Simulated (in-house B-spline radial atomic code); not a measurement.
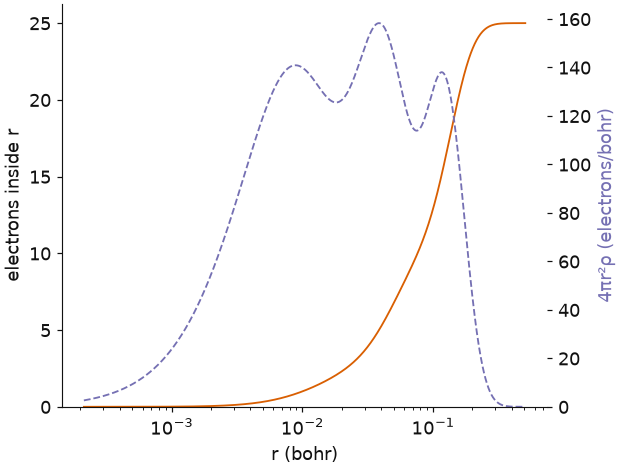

The Pu⁶⁹⁺ ion; electrons: [He] 2s1 2p6 3s2 3p6 3d8 (open shells shared over both j by 2j + 1). Level of theory: Dirac-Hartree-Fock, average of configuration, Fermi nucleus, basis-set limit. Computed with an in-house B-spline radial code.

The plot shows the number of electrons inside radius r (solid) and the radial density 4πr²ρ (dashed).

Read the plot.

Answer. The count levels off at 25 electrons. Half of them lie within 0.0969 bohr, 90 % within 0.185 bohr and 99 % within 0.264 bohr. The radial density has minima at 0.018 and 0.075 bohr, where the count stands at 2.1 and 9.9; these part the shells that the density resolves.

The run behind this took 0.53 s of wall time on one thread (processor not recorded).
